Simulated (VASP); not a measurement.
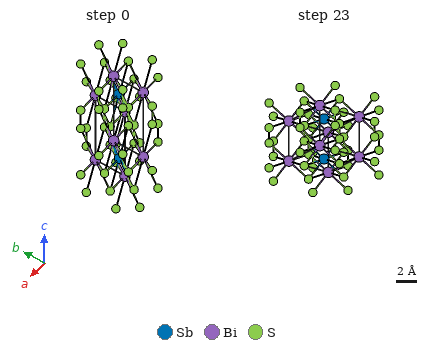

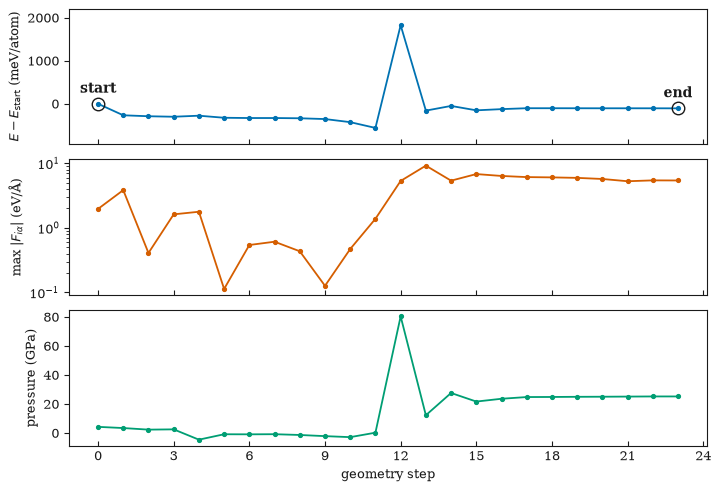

First and last geometry of a relaxation of crystalline BiSbS₄ (a generated structure, set up in Cmmm), with the history of the run. Style: ball-and-stick. Shown: the cell of the calculation, from a free direction.

The run lets cell and atoms move.

Theory: Kohn-Sham DFT of a periodic cell, PBE, VASP PAW PBE potentials, recommended (VASP).

Input
```
SYSTEM = BiSbS4
  PREC = Normal
  ENCUT = 520
  EDIFF = 1E-4
  ISMEAR = 0
  SIGMA = 0.15
  LREAL = .FALSE.
  LASPH = .TRUE.
  NELM = 60
  ALGO = Fast
  ISIF = 3
  LWAVE = .FALSE.
  LCHARG = .FALSE.
  GGA = PE
  IBRION = 2
  NSW = 24
  EDIFFG = -0.08
  KPAR = 2
```

Run as
```bash
cat potpaw_PBE.64/Sb/POTCAR potpaw_PBE.64/Bi_d/POTCAR potpaw_PBE.64/S/POTCAR > POTCAR
mpirun -np 2 vasp_std > vasp.out
```

> Did the run converge, and what did it change?

The relaxation stopped without meeting its thresholds, so the last structure isn't shown to be converged. The energy falls by 106 meV per atom in 23 geometry steps. The largest force component goes from 2 to 5.4 eV/Å. The pressure goes from 4.28 to 25.23 GPa. The largest moves relative to the cell, 0.23 Å, are those of S atoms. Sb and Bi stay in place. Cell: a = b 5.068 → 4.990 Å (−1.5 %), c 7.506 → 4.662 Å (−37.9 %), γ 120.0° → 83.2°. Volume −30.9 %. Among the contacts that change: S–S 5.384 → 2.882 Å, S–S 2.532 → 3.733 Å, Bi–Sb 2.532 → 3.733 Å, S–Sb 3.697 → 2.882 Å. The space group stays Cmmm (No. 65). At step 12 the optimiser overshot: the energy rose above the start, and later steps came back. The volume changes by over a tenth within one run on a fixed set of plane waves, so the end point should be relaxed again from the new cell.

Limits of the set-up: without a dispersion correction the spacing of layers or molecules that only dispersion holds together is unreliable.

Timing: the PBE cell relaxation behind this (6 atoms in its input) lasted 6.4 min of wall time on 2 MPI ranks of AMD EPYC 7R43 (Zen 3). The host was shared, so the time is rough.
